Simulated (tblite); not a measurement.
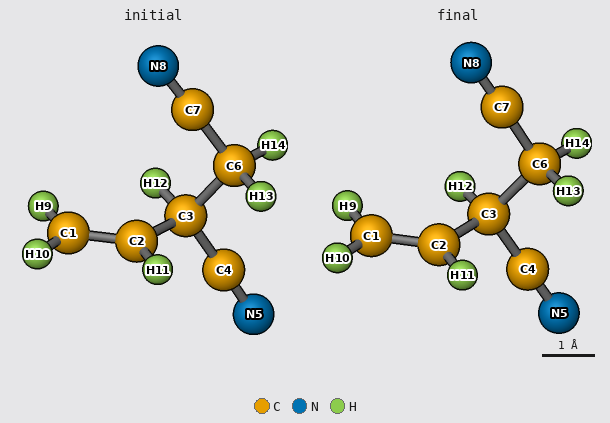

The structure of C₆H₆N₂ before (left) and after (right) a relaxation, at one scale.

The picture is a ball-and-stick view, seen at a tilt.

These are results of tblite 0.8.0, GFN2-xTB geometry optimisation, gas phase, not measurements. 

### Summarise the run.

N8 moves most after the best rigid fit: 0.17 Å. By element the largest moves are N 0.17 Å, H 0.14 Å, C 0.10 Å. Some distances before and after: C2–C3 1.474 → 1.507 Å, C2–H11 1.109 → 1.082 Å, C7–N8 1.169 → 1.142 Å, C6–H13 1.119 → 1.094 Å. Bond angles that change, for instance: C6–C3–H12 105.0° → 109.5°, C2–C3–C4 113.6° → 109.1°, C4–C3–H12 112.7° → 108.4°. The energy falls by 5.85 kcal/mol in 41 geometry steps.
